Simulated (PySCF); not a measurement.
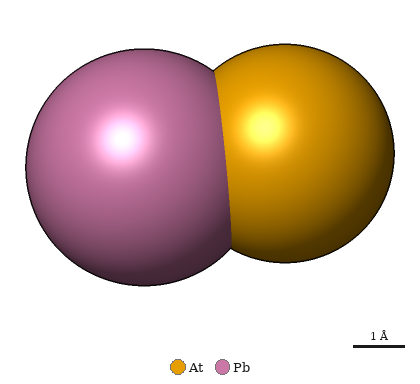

A diatomic species, drawn at its HSE06/cc-pVDZ(-PP) bond length. Charge +1, singlet. Program: PySCF 2.14.0; At cc-pVDZ-PP with ECP60, Pb cc-pVDZ-PP with ECP60; scalar-relativistic core potentials.

Give the equilibrium distance, the harmonic wavenumber and the dissociation energy to ground-configuration atoms with CCSD/cc-pVDZ(-PP); HF/cc-pVDZ(-PP); HSE06/cc-pVDZ(-PP); MP2/cc-pVDZ(-PP); PBE0/cc-pVDZ(-PP).

The species is PbAt⁺.

```tsv
level	r_e (Å)	ω_e (cm⁻¹)	D_e (eV)
CCSD/cc-pVDZ(-PP)	2.793	171	2.65
HF/cc-pVDZ(-PP)	2.787	172	1.64
HSE06/cc-pVDZ(-PP)	2.780	171	3.20
MP2/cc-pVDZ(-PP)	2.781	176	2.84
PBE0/cc-pVDZ(-PP)	2.773	173	3.14
```

The run warned: large T1 diagnostic.
